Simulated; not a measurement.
# A vibronic line shape, S = 23.8

A model of a colour centre with displaced harmonic modes; the modes are chosen for illustration and stand for no material. The left panel shows four vibrations and how strongly an electronic transition excites each, the right one the spectrum that follows at 400 K. The transition without any vibration lies at 2.459 eV (dashed).

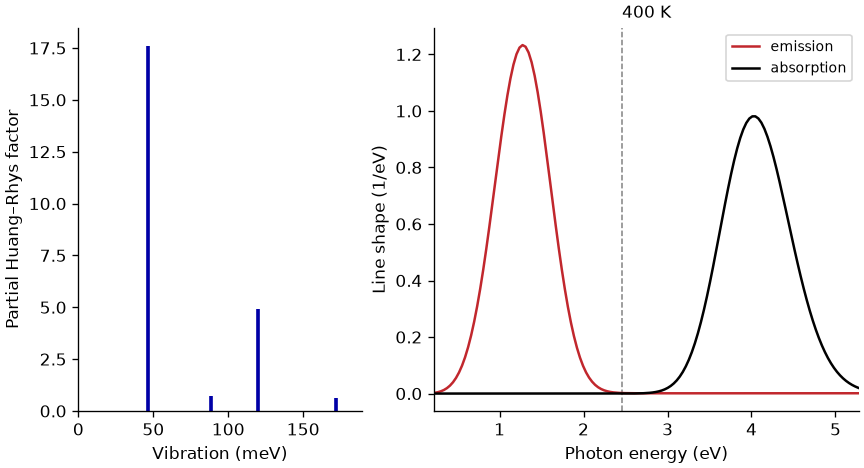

The Huang–Rhys factors add up to 23.82, the mean number of quanta that the transition leaves behind at low temperature. The mode at 46.4 meV carries the largest part of the relaxation energy, which is 1.57 eV in all. At absolute zero the zero-phonon line has a share exp(−23.82) = 4.5 × 10⁻¹¹ of the line shape, before the factor of the photon energy that emission and absorption add, so the spectrum is all sideband. Emission peaks at 1.274 eV and absorption at 4.046 eV, on either side of the zero-phonon line.

Values given without a source come from calculations.

Measured cost: 0.65 s on 1 thread of Arm Neoverse N1, shared host (sum-sidebands (post-processing)).
